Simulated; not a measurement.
# GeH7OP: the cost of one run

Program: an electronic-structure code. Level of theory: RKS PBE0/def2-SVP. These are calculated values, not measurements.

## 1. The system as given

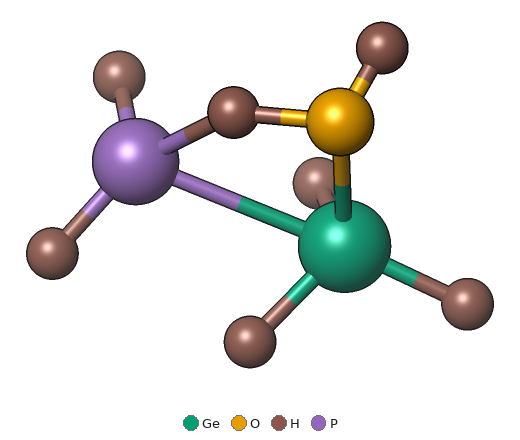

The starting structure, seen from a chosen angle (germanium teal, oxygen amber, hydrogen brown, phosphorus purple).

As a file:

```xyz
10

Ge    0.0000    0.0000    0.0000
O     0.0000    0.0000    2.1200
H    -0.9095   -0.2814    2.4571
H     1.4616    0.0000   -0.5162
H    -0.7300    1.2648   -0.5162
H    -0.7300   -1.2648   -0.5162
P     1.3414   -2.0369    0.8104
H     0.5451   -3.2066    0.6915
H     2.5116   -2.1793    0.0187
H     0.6914   -1.0500    1.9541
```

## 2. Pulling towards end A

Springs on the bonds that form and break draw the guess towards this end; the thresholds are loose.

input.yaml reads:

```yaml
crystal:
  periodic: [false, false, false]
  atoms:
    - { symbol: Ge, position_ang: [0.0, 0.0, 0.0] }
    - { symbol: O, position_ang: [0.0, 0.0, 2.12] }
    - { symbol: H, position_ang: [-0.9095, -0.2814, 2.4571] }
    - { symbol: H, position_ang: [1.4616, 0.0, -0.5162] }
    - { symbol: H, position_ang: [-0.73, 1.2648, -0.5162] }
    - { symbol: H, position_ang: [-0.73, -1.2648, -0.5162] }
    - { symbol: P, position_ang: [1.3414, -2.0369, 0.8104] }
    - { symbol: H, position_ang: [0.5451, -3.2066, 0.6915] }
    - { symbol: H, position_ang: [2.5116, -2.1793, 0.0187] }
    - { symbol: H, position_ang: [0.6914, -1.05, 1.9541] }
basis:
  gaussian: { orbitals: def2-SVP }
hamiltonian:
  xc: pbe0
relax:
  f_tol: 0.15
  max_steps: 25
  restrain:
    - { distance: [0, 6], at: 3.47, k: 30.0 }
    - { distance: [9, 1], at: 2.21, k: 30.0 }
    - { distance: [0, 1], at: 1.77, k: 30.0 }
    - { distance: [9, 6], at: 1.42, k: 30.0 }
```

Launch:

```bash
$ dft run input.yaml --threads 2 --pin off --max-ram 3072MiB --backend cpu --events-out ev --progress --plain --runs-dir out
```

What time and memory should one allow on 2 threads of Arm Neoverse N1, shared host?

About 43 s, with a peak of 0.22 GiB.
